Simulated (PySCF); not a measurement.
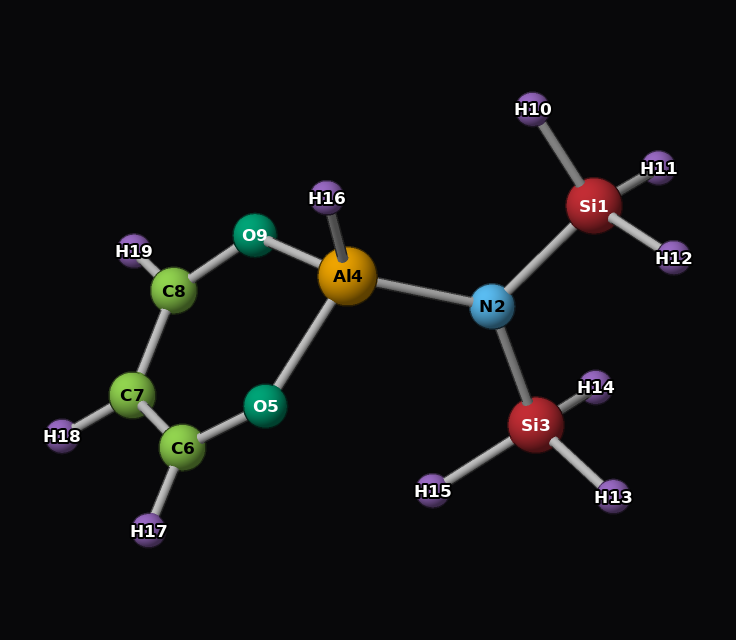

The questions are on ESP-fitted charges. The computed structure is the end point of a GFN2-xTB optimisation. No frequency run is at hand to confirm it as a minimum. Properties computed with PBE0/pcSseg-1, gas phase (PySCF 2.14.0).

> Which atom carries the highest charge (most positive or least negative)?

Al4 (1.14 e).

> And the lowest?

C7 (−0.79 e).

List the ESP-fitted charges.

| atom | value (e) |
| --- | --- |
| Si1 | 0.43 |
| N2 | −0.70 |
| Si3 | 0.50 |
| Al4 | 1.14 |
| O5 | −0.61 |
| C6 | 0.64 |
| C7 | −0.79 |
| C8 | 0.61 |
| O9 | −0.58 |
| H10 | −0.11 |
| H11 | −0.10 |
| H12 | −0.11 |
| H13 | −0.11 |
| H14 | −0.11 |
| H15 | −0.12 |
| H16 | −0.32 |
| H17 | 0.05 |
| H18 | 0.23 |
| H19 | 0.05 |

The geometry is semi-empirical. Around Al, Si such bond lengths and angles can be off by a tenth of an ångström or more and by several degrees, and values that hang on the shape move with them.

Timing: the PBE0/pcSseg-1 NMR shielding run behind this (19 atoms in its input) took 49 s of wall time on one thread of Intel Xeon Platinum 8559C, with a peak memory of 1.1 GiB. The host was shared with other jobs.
